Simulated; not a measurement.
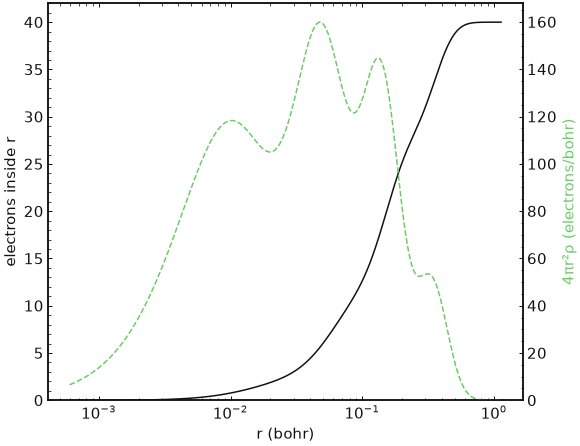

The Po⁴⁴⁺ ion; electrons: [Kr] 4d4 (high spin). Theory: scalar-relativistic Kohn-Sham, LDA (Slater exchange, VWN5 correlation), spin-polarised, spherical densities, finite nucleus (computed with the in-house radial solver).

The plot shows the number of electrons inside radius r (solid) and the radial density 4πr²ρ (dashed).

Q: Read the plot.

Answer: The count levels off at 40 electrons. Half of them lie within 0.152 bohr, 90 % within 0.401 bohr and 99 % within 0.580 bohr. The radial density has minima at 0.0199, 0.0859 and 0.272 bohr, where the count stands at 1.9, 10.9 and 29.5; these part the shells that the density resolves.

The run behind this needed 0.16 s of wall time on one thread (processor not recorded).
